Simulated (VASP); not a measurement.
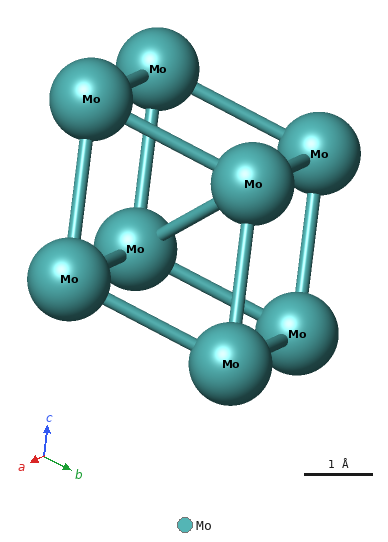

**Figure 1.** The input geometry (ball-and-stick view of the cell of the calculation, seen slightly off an axis).

Run report: Mo, potential calculation

The run: potential calculation of Mo (Im-3m, 1 atom in the cell). Method and program: Kohn-Sham DFT of a periodic cell, PBE with D3(BJ), VASP PAW PBE potentials, recommended, no spin polarisation (VASP 6.6.1).

The structure was built on a prototype by a generator; it need not be a known phase. It belongs to a series of runs on one base structure; here: ladder = pbe-d3bj.

## INCAR
```
  ALGO = Fast
  EDIFF = 1E-6
  ENCUT = 520
  GGA = PE
  ISIF = 2
  ISMEAR = 1
  IVDW = 12
  LASPH = T
  LCHARG = T
  LREAL = F
  LVHAR = T
  LWAVE = F
  NELM = 60
  PREC = Accurate
  SIGMA = 0.1
```

## KPOINTS
```
k-points
0
Gamma
  18 18 18
```

## POSCAR
```
Mo                                      
1.0
   -1.5660592066      1.5660592066      1.5660592066
    1.5660592066     -1.5660592066      1.5660592066
    1.5660592066      1.5660592066     -1.5660592066
  Mo            
     1
Direct
     0.0000000000000000    1.0000000000000000    0.0000000000000000
```

Hardware: 1 thread of Intel Xeon (Sapphire Rapids), 64 GiB of memory available, shared host.

Run as:
```bash
cat potpaw_PBE.64/Mo_sv/POTCAR > POTCAR
mpirun -np 1 vasp_std > vasp.out
```

## OSZICAR
```
N       E                     dE             d eps       ncg     rms          rms(c)
DAV:   1     0.909336257692E+02    0.90934E+02   -0.83670E+03  4322   0.131E+03
DAV:   2    -0.102427301096E+02   -0.10118E+03   -0.97926E+02  4662   0.343E+02
DAV:   3    -0.115575531961E+02   -0.13148E+01   -0.13055E+01  4940   0.392E+01
DAV:   4    -0.115610187164E+02   -0.34655E-02   -0.34639E-02  4739   0.233E+00
DAV:   5    -0.115610372578E+02   -0.18541E-04   -0.18542E-04  4940   0.166E-01    0.153E+01
RMM:   6    -0.110019412961E+02    0.55910E+00   -0.92786E-01  4361   0.101E+01    0.468E+00
RMM:   7    -0.109251301678E+02    0.76811E-01   -0.34913E-01  4522   0.560E+00    0.114E+00
RMM:   8    -0.109230999739E+02    0.20302E-02   -0.18742E-02  4670   0.162E+00    0.292E-01
RMM:   9    -0.109226646112E+02    0.43536E-03   -0.24527E-03  4730   0.515E-01    0.406E-02
RMM:  10    -0.109226725029E+02   -0.78917E-05   -0.52786E-04  4790   0.233E-01    0.482E-02
RMM:  11    -0.109226696345E+02    0.28684E-05   -0.37321E-05  4766   0.852E-02    0.274E-03
RMM:  12    -0.109226692406E+02    0.39389E-06   -0.47304E-06  4302   0.318E-02
   1 F= -.11649551E+02 E0= -.11649699E+02  d E =0.443642E-03
```

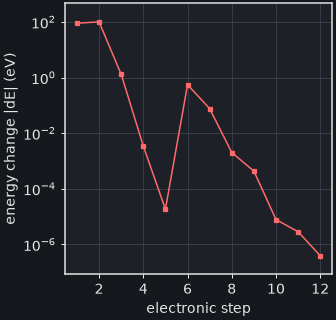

**Figure 2.** Convergence of the self-consistent field: energy change |dE| against the electronic step. It takes 12 electronic steps. The density is held fixed in the first few steps, and dE rises again when its update begins.

## Parts of OUTCAR
```
EDIFF = 1E-6
   ENCUT = 520
   GGA = PE
   ISIF = 2
   ISMEAR = 1
   IVDW = 12
   LASPH = T
   LREAL = F
   NELM = 60
   PREC = Accurate
 IVDW          = 12
 VDW_S6        =  1.00000000  s6, scaling of the dipole-dipole dispersion
 VDW_S8        =  0.78750002  s8, scaling of the dipole-quadrupole dispersion
 VDW_A1        =  0.42890000  a1, scaling of the critical radii
 VDW_A2        =  4.44070005  a2, offset of the critical radii
 VDW_RADIUS    = 50.20216178  two-body interaction cutoff (in Angstroms)
 VDW_CNRADIUS  = 21.16708996  CN, coordination number cutoff (in Angstroms)

 ion  position               nearest neighbor table
   1  0.000  0.000  0.000-

  LATTYP: Found a body centered cubic cell.
 ALAT       =     3.1321184132

  Lattice vectors:

 A1 = (  -1.5660592066,   1.5660592066,   1.5660592066)
 A2 = (   1.5660592066,  -1.5660592066,   1.5660592066)
 A3 = (   1.5660592066,   1.5660592066,  -1.5660592066)

Analysis of symmetry for initial positions (statically):
=====================================================================
 Subroutine PRICEL returns:
 Original cell was already a primitive cell.

 Routine SETGRP: Setting up the symmetry group for a
 body centered cubic supercell.

 Subroutine GETGRP returns: Found 48 space group operations
 (whereof 48 operations were pure point group operations)
 out of a pool of 48 trial point group operations.

The static configuration has the point symmetry O_h .

Analysis of symmetry for dynamics (positions and initial velocities):
=====================================================================
 Subroutine PRICEL returns:
 Original cell was already a primitive cell.

 Routine SETGRP: Setting up the symmetry group for a
 body centered cubic supercell.

 Subroutine GETGRP returns: Found 48 space group operations
 (whereof 48 operations were pure point group operations)
 out of a pool of 48 trial point group operations.

The dynamic configuration has the point symmetry O_h .

 Subroutine INISYM returns: Found 48 space group operations
 (whereof 48 operations are pure point group operations),
 and found     1 'primitive' translations

----------------------------------------------------------------------------------------

                                     Primitive cell

  volume of cell :      15.3633

  direct lattice vectors                    reciprocal lattice vectors
    -1.566059207  1.566059207  1.566059207     0.000000000  0.319272731  0.319272731
     1.566059207 -1.566059207  1.566059207     0.319272731  0.000000000  0.319272731
     1.566059207  1.566059207 -1.566059207     0.319272731  0.319272731  0.000000000

  length of vectors
     2.712494113  2.712494113  2.712494113     0.451519826  0.451519826  0.451519826

  position of ions in fractional coordinates (direct lattice)
     0.000000000  0.000000000  0.000000000

  ion indices of the primitive-cell ions
   primitive index   ion index
                 1           1

----------------------------------------------------------------------------------------

 KPOINTS: k-points

Automatic generation of k-mesh.
 Grid dimensions read from file:
 generate k-points for:   18   18   18

 Generating k-lattice:

  Cartesian coordinates                     Fractional coordinates (reciprocal lattice)
     0.000000000  0.017737374  0.017737374     0.055555556  0.000000000  0.000000000
     0.017737374  0.000000000  0.017737374     0.000000000  0.055555556  0.000000000
     0.017737374  0.017737374  0.000000000     0.000000000  0.000000000  0.055555556

  Length of vectors
     0.025084435  0.025084435  0.025084435

  Shift w.r.t. Gamma in fractional coordinates (k-lattice)
     0.000000000  0.000000000  0.000000000

 Subroutine IBZKPT returns following result:
 ===========================================

 Found    195 irreducible k-points:

 Following reciprocal coordinates:
            Coordinates               Weight
  0.000000  0.000000  0.000000      1.000000
  0.055556  0.000000  0.000000     12.000000
  0.111111  0.000000  0.000000     12.000000
  0.166667  0.000000  0.000000     12.000000
  0.222222  0.000000  0.000000     12.000000
  0.277778  0.000000  0.000000     12.000000
  0.333333  0.000000  0.000000     12.000000
  0.388889  0.000000  0.000000     12.000000
  0.444444  0.000000  0.000000     12.000000
  0.500000  0.000000  0.000000      6.000000
  0.055556  0.055556  0.000000     24.000000
  0.111111  0.055556 -0.000000     48.000000
  0.166667  0.055556 -0.000000     48.000000
  0.222222  0.055556 -0.000000     48.000000
  0.277778  0.055556  0.000000     48.000000
  0.333333  0.055556  0.000000     48.000000
  0.388889  0.055556  0.000000     48.000000
  0.444444  0.055556 -0.000000     48.000000
  0.111111  0.111111  0.000000     24.000000
  0.166667  0.111111  0.000000     48.000000
  0.222222  0.111111 -0.000000     48.000000
  0.277778  0.111111 -0.000000     48.000000
  0.333333  0.111111  0.000000     48.000000
  0.388889  0.111111 -0.000000     48.000000
 [... further k-points ...]
   k-points           NKPTS =    195   k-points in BZ     NKDIM =    195   number of bands    NBANDS=     11
   number of dos      NEDOS =    301   number of ions     NIONS =      1
   total plane-waves  NPLWV =   8000
   dimension x,y,z NGX =    20 NGY =   20 NGZ =   20
   dimension x,y,z NGXF=    40 NGYF=   40 NGZF=   40
   ions per type =               1
   NGX,Y,Z   is equivalent  to a cutoff of  12.26, 12.26, 12.26 a.u.
   NGXF,Y,Z  is equivalent  to a cutoff of  24.52, 24.52, 24.52 a.u.
 SYSTEM =  unknown system
   PREC   = accura    normal or accurate (medium, high low for compatibility)
   ISTART =      0    job   : 0-new  1-cont  2-samecut
   ICHARG =      2    charge: 1-file 2-atom 10-const
   ISPIN  =      1    spin polarized calculation?
   LNONCOLLINEAR =      F non collinear calculations
   LSORBIT =      F    spin-orbit coupling
   LASPH  =      T    aspherical Exc in radial PAW
   ENCUT  =  520.0 eV  38.22 Ry    6.18 a.u.   5.04  5.04  5.04*2*pi/ulx,y,z
   NELM   =     60;   NELMIN=  2; NELMDL= -5     # of ELM steps
   EDIFF  = 0.1E-05   stopping-criterion for ELM
   LREAL  =      F    real-space projection
   EDIFFG = 0.1E-04   stopping-criterion for IOM
   NSW    =      0    number of steps for IOM
   IBRION =     -1    ionic relax: 0-MD 1-quasi-New 2-CG
   NFREE  =      0    steps in history (QN), initial steepest desc. (CG)
   ISIF   =      2    stress and relaxation
   ISYM   =      2    0-nonsym 1-usesym 2-fastsym
   POTIM  = 0.5000    time-step for ionic-motion
   TEBEG  =    0.0;   TEEND  =   0.0 temperature during run
   PSTRESS=    0.0 pullay stress
   NELECT =      14.0000    total number of electrons
   NUPDOWN=      -1.0000    fix difference up-down
   EMIN   =  10.00;   EMAX   =-10.00  energy-range for DOS
   EFERMI =   0.00;   METHOD = LEGACY
   ISMEAR =     1;   SIGMA  =   0.10  broadening in eV -4-tet -1-fermi 0-gaus
   EFERMI_NEDOS =   21; number of points for ismear=-14 and -15
   IALGO  =     68    algorithm
   IMIX   =      4    mixing-type and parameters
     AMIX     =   0.40;   BMIX     =  1.00
     AMIX_MAG =   1.60;   BMIX_MAG =  1.00
  volume/ion in A,a.u.               =      15.36       103.68
  Fermi-wavevector in a.u.,A,eV,Ry     =   1.587167  2.999311 34.274431  2.519100
  Thomas-Fermi vector in A             =   2.686366
   LORBIT       =      0    0 simple, 1 ext, 2 COOP (PROOUT), +10 PAW based schemes
   GGA     = PE    functional components
   LHFCALC =     F    Hartree Fock is set to
   AEXX    =    0.0000 exact exchange contribution
   IVDW    =    12    specifies the selected vdW correction
   LEPSILON=     F    determine dielectric tensor
   LRPA    =     F    only Hartree local field effects (RPA)
 non-spin polarized calculation
 RMM-DIIS sequential band-by-band and
 Methfessel and Paxton  Order N= 1 SIGMA  =   0.10
  energy-cutoff  :      520.00
  volume of cell :       15.36
 maximum number of plane-waves:       430
   NGX =  9   NGY =  9   NGZ =  9

 number of electron      13.9999998 magnetization

 Free energy of the ion-electron system (eV)
  ---------------------------------------------------
  ext. energy  EPLUGINS =         0.00000000
  ---------------------------------------------------
  free energy    TOTEN  =       -10.92266924 eV

  energy without entropy =      -10.92311288  energy(sigma->0) =      -10.92281712

 E-fermi :  12.8950     XC(G=0): -13.4884     alpha+bet :-20.3370

 val. band max:       12.8942511757   @ k =  -0.3889   0.4444   0.2778
 cond. band min:      12.9114746040   @ k =   0.3889   0.1111  -0.0000
 fundamental gap:      0.0172234283
 Fermi energy:        12.8949679527

 k-point     1 :       0.0000    0.0000    0.0000
  band No.  band energies     occupation
      1     -48.4087      2.00000
      2     -21.6340      2.00000
      3     -21.6340      2.00000
      4     -21.6340      2.00000
      5       5.5824      2.00000
      6      11.4770      2.00000
      7      11.4770      2.00000
      8      11.4770      2.00000
      9      14.5677     -0.00000
     10      14.5677     -0.00000
     11      27.7322      0.00000

 k-point     2 :       0.0556    0.0000    0.0000
  band No.  band energies     occupation
      1     -48.4004      2.00000
      2     -21.6819      2.00000
      3     -21.6487      2.00000
      4     -21.6343      2.00000
      5       5.7224      2.00000
      6      11.3971      2.00000
      7      11.4642      2.00000
      8      11.6083      2.00000
      9      14.4475     -0.00000
     10      14.5694     -0.00000
     11      27.8580      0.00000

 k-point     3 :       0.1111    0.0000    0.0000
  band No.  band energies     occupation
      1     -48.3763      2.00000
      2     -21.8185      2.00000
      3     -21.6908      2.00000
      4     -21.6354      2.00000
      5       6.1212      2.00000
      6      11.1755      2.00000
      7      11.4080      2.00000
      8      11.9969      2.00000
      9      14.1835     -0.00000
     10      14.5800     -0.00000
     11      28.1176      0.00000

 k-point     4 :       0.1667    0.0000    0.0000
  band No.  band energies     occupation
      1     -48.3391      2.00000
      2     -22.0241      2.00000
      3     -21.7548      2.00000
      4     -21.6371      2.00000
      5       6.7067      2.00000
      6      10.8571      2.00000
      7      11.2918      2.00000
      8      12.6263      2.00097
      9      13.9789     -0.00000
     10      14.6129     -0.00000
     11      28.2899      0.00000

 k-point     5 :       0.2222    0.0000    0.0000
  band No.  band energies     occupation
      1     -48.2931      2.00000
      2     -22.2707      2.00000
      3     -21.8324      2.00000
      4     -21.6392      2.00000
      5       7.3231      2.00000
      6      10.4956      2.00000
      7      11.2208      2.00000
      8      13.4668     -0.00000
      9      13.9646     -0.00000
     10      14.6816     -0.00000
     11      28.0718      0.00000

 [... the levels of 18 k-points are left out ...]

 k-point    24 :       0.3889    0.1111   -0.0000
  band No.  band energies     occupation
      1     -48.1249      2.00000
      2     -23.0208      2.00000
      3     -22.1455      2.00000
      4     -21.7111      2.00000
      5       7.8694      2.00000
      6       9.5531      2.00000
      7      12.9115      0.72479
      8      14.4755     -0.00000
      9      15.6470      0.00000
     10      18.3974      0.00000
     11      24.8412      0.00000

 [... further k-points ...]

------------------------ aborting loop because EDIFF is reached ----------------------------------------

 Edisp (eV)   -0.72688

 E8    (eV) :    -0.3426

  FORCE on cell =-STRESS in cart. coord.  units (eV):
  Direction    XX          YY          ZZ          XY          YZ          ZX
  --------------------------------------------------------------------------------------
  -------------------------------------------------------------------------------------
  Total       0.00297     0.00297     0.00297     0.00000     0.00000     0.00000
  in kB       0.31019     0.31019     0.31019     0.00000     0.00000     0.00000
  external pressure =        0.31 kB  Pullay stress =        0.00 kB

 VOLUME and BASIS-vectors are now :
 -----------------------------------------------------------------------------
  energy-cutoff  :      520.00
  volume of cell :       15.36
      direct lattice vectors                 reciprocal lattice vectors
    -1.566059207  1.566059207  1.566059207     0.000000000  0.319272731  0.319272731
     1.566059207 -1.566059207  1.566059207     0.319272731  0.000000000  0.319272731
     1.566059207  1.566059207 -1.566059207     0.319272731  0.319272731  0.000000000

 POSITION                                       TOTAL-FORCE (eV/Angst)
 -----------------------------------------------------------------------------------
      0.00000      0.00000      0.00000        -0.000000      0.000000     -0.000000
 -----------------------------------------------------------------------------------
    total drift:                                0.000000     -0.000000      0.000000

  FREE ENERGIE OF THE ION-ELECTRON SYSTEM (eV)
  ---------------------------------------------------
  free  energy   TOTEN  =       -11.6495511751 eV

  energy  without entropy=      -11.6499948171  energy(sigma->0) =      -11.64969906
```

## CONTCAR
```
Mo
   1.00000000000000
    -1.5660592066000001    1.5660592066000001    1.5660592066000001
     1.5660592066000001   -1.5660592066000001    1.5660592066000001
     1.5660592066000001    1.5660592066000001   -1.5660592066000001
  Mo
     1
Direct
     0.0000000000000000    0.0000000000000000    0.0000000000000000

  0.00000000E+00  0.00000000E+00  0.00000000E+00
```

## Summary

| quantity | value |
| --- | --- |
| outcome | converged |
| space group (tolerance 0.01 Å) | Im-3m (229) |
| electrons treated | 14 |
| free energy | −11.6496 eV |
| dispersion energy | −0.7269 eV |
| Fermi energy of the self-consistent step | 12.895 eV |
| gap on the k-point mesh | none (metallic) |
| pressure | 0.03 GPa |
| largest force (length of the vector) | under 0.001 eV/Å |
| wall time | 15 s |
| peak memory | 0.15 GiB |
